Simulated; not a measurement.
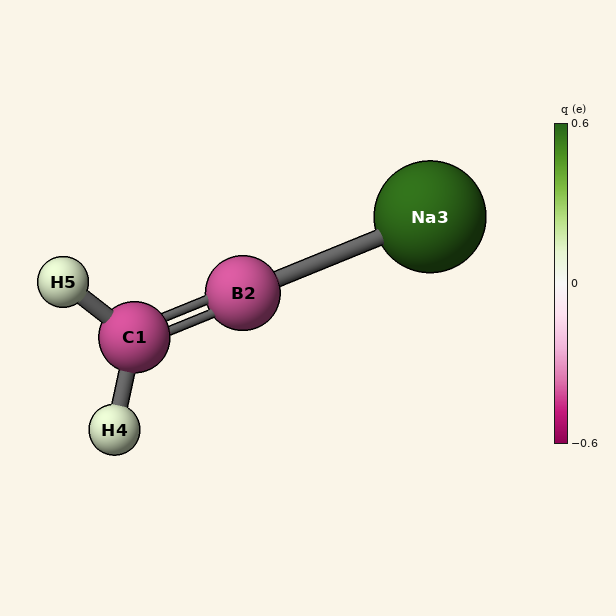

Atoms are coloured by their Mulliken charges. Computed geometry: PBE0-D4/def2-TZVP optimisation. No frequency run is at hand to confirm it as a minimum. Properties computed with RKS PBE0-D4/def2-TZVP.

> Which atom carries the highest charge (most positive or least negative)?

Na3 (0.56 e).

> And the lowest?

C1 (−0.41 e).

Give the Mulliken charges atom by atom.

```json
{"atom": "C1", "value (e)": "−0.41"}
{"atom": "B2", "value (e)": "−0.40"}
{"atom": "Na3", "value (e)": "0.56"}
{"atom": "H4", "value (e)": "0.12"}
{"atom": "H5", "value (e)": "0.12"}
```

Mulliken values depend strongly on the basis set and can even reverse the polarity of a bond.

Time and hardware: the PBE0-D4/def2-TZVP relaxation behind this (5 atoms in its input) took 12 s (wall time) on 2 threads of Arm Neoverse V1. The host was shared, and the program was a development build.
